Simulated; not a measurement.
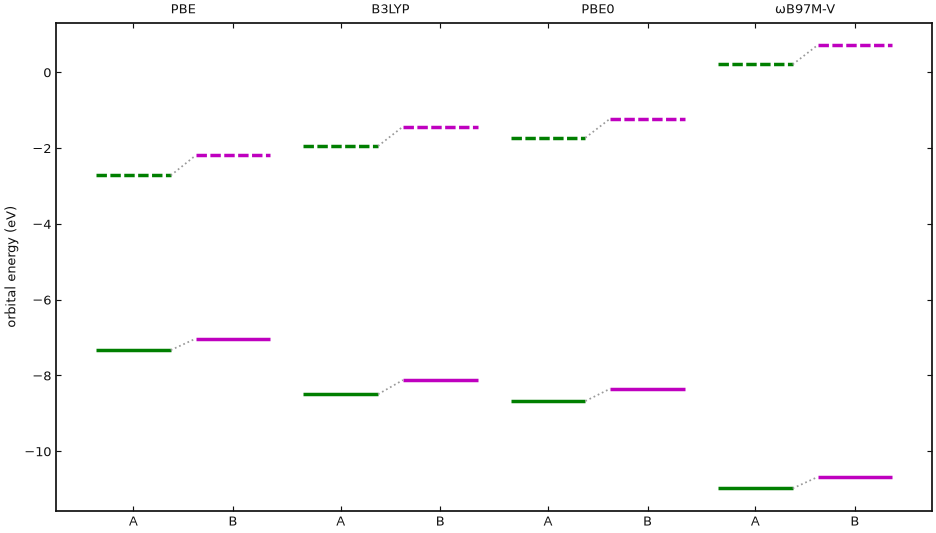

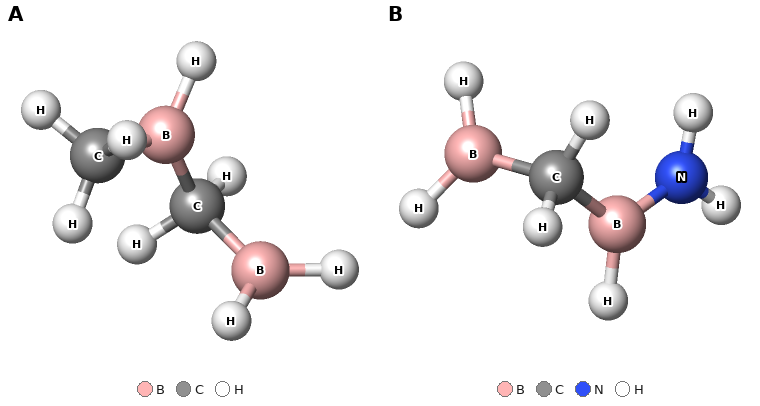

One change: A, C₂H₈B₂ (SMILES BCBC), becomes B, CH₇B₂N (SMILES BCBN). CH₃ on B is replaced by NH₂. HOMO (solid) and LUMO (dashed) computed in def2-TZVPP at PBE0-D4/def2-TZVP geometries, both minima by their frequencies, gas phase. Empty levels above zero depend strongly on the basis.

**What does the change do to HOMO and LUMO?**

PBE: the HOMO rises by 0.30 eV, the LUMO rises by 0.53 eV, and the separation goes from 4.61 to 4.84 eV. B3LYP: the HOMO rises by 0.37 eV, the LUMO rises by 0.51 eV, and the separation goes from 6.55 to 6.69 eV. PBE0: the HOMO rises by 0.33 eV, the LUMO rises by 0.51 eV, and the separation goes from 6.95 to 7.13 eV. ωB97M-V: the HOMO rises by 0.30 eV, the LUMO rises by 0.51 eV, and the separation goes from 11.19 to 11.39 eV.

**Do the functionals agree on the effect?**

They agree on the direction for both levels; the HOMO shift lies between 0.30 and 0.37 eV and the LUMO shift between 0.51 and 0.53 eV, while the separations themselves differ by up to 6.6 eV between functionals.

Note: one conformer of each flexible molecule.
